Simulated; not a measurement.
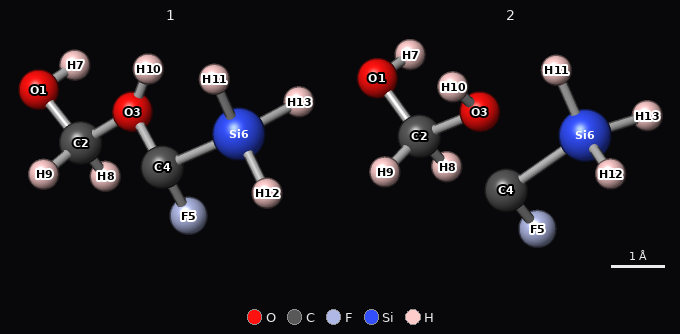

Two geometries of C$_{2}$H$_{7}$FO$_{2}$Si, drawn at one scale. One is the start of a relaxation, the other its converged end. Style: ball-and-stick. Shown from a free direction.

These are results of RKS PBE/STO-3G, not measurements. Set-up: no spin polarisation; force threshold 0.02 eV/Å; at most 50 steps.

Q: Which of the two is the end point?

A: Structure 2 is the relaxed one. The run was meant to prepare an end point of a later path (hydrogen shift) calculation, from a guessed geometry; whether the relaxed structure still is that end point isn't judged here. H10 moves most after the best rigid fit: 0.81 Å. Largest moves by element: H 0.81 Å, C 0.47 Å, F 0.30 Å, O 0.23 Å, Si 0.12 Å. Near-neighbour distances that change, for instance: O3–C4 1.492 → 1.906 Å, C4–Si6 1.906 → 2.036 Å, C2–O3 1.426 → 1.534 Å, Si6–H13 1.542 → 1.465 Å. Bond angles that change, for instance: C2–O3–H10 146.4° → 101.1°, O3–C2–H8 110.4° → 103.0°, C4–Si6–H13 114.4° → 120.5°. Among other motions, groups turn about C2–O3 by about 45°, C4–Si6 by about 30°. Over 14 geometry steps the energy falls by 2.921 eV. Largest force component: 4.5 eV/Å at the start, 0.01 eV/Å at the end. The run took 83 s on 1 thread of Arm Neoverse N1, on a shared host, peak memory 0.16 GiB.

Limits of the set-up: STO-3G is a minimal basis, so the numbers are rough.
